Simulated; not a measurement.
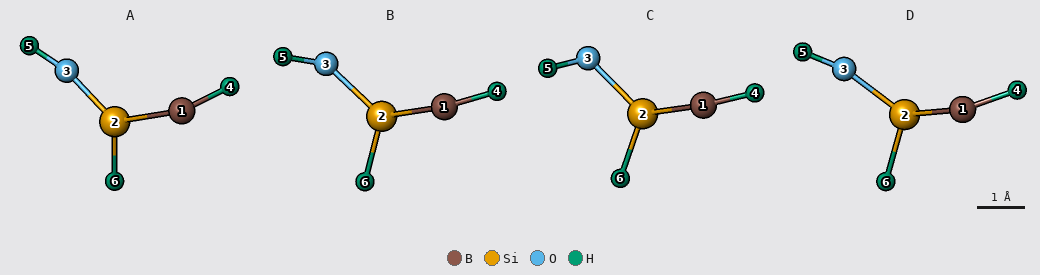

4 geometries from one relaxation of BSiH₃O, in shuffled order. The picture is a ball-and-stick view, seen at a tilt.

All numbers below come from RKS PBE-D4/def2-SVP. Settings: force threshold 0.03 eV/Å; at most 250 steps.

Question: Order the frames from highest to lowest energy.

Answer: A, D, B, C. They are steps 0, 2, 5, 17, at +1.112 eV, +0.392 eV, +0.163 eV relative to the last. After 14 accepted moves (17 points after the start) the energy has fallen by 1.112 eV. Largest force component: 6.1 eV/Å at the start, 0.008 eV/Å at the end. The line search rejected the trial steps at points 7, 15, 16 of the run, counted from 0. The largest move after the best rigid fit is that of H5, 0.53 Å. By element the largest moves are H 0.53 Å, O 0.36 Å, Si 0.36 Å, B 0.32 Å. Some distances before and after: Si2–O3 1.523 → 1.687 Å, B1–Si2 2.002 → 1.875 Å, B1–H4 1.194 → 1.207 Å, Si2–H6 1.496 → 1.505 Å. Among the angles between lasting bonds that change: Si2–O3–H5 166.4° → 114.9°, Si2–B1–H4 120.7° → 153.9°, O3–Si2–H6 122.9° → 114.2°.

Timing: the run behind this (6 atoms in its input) took 17 s on 2 threads of Arm Neoverse V1. Command: `dft run in.yaml --threads 2 --pin off --events-out ev --progress --plain --max-ram 4352MiB`. The host was shared, so the time is rough. The program was a development build.
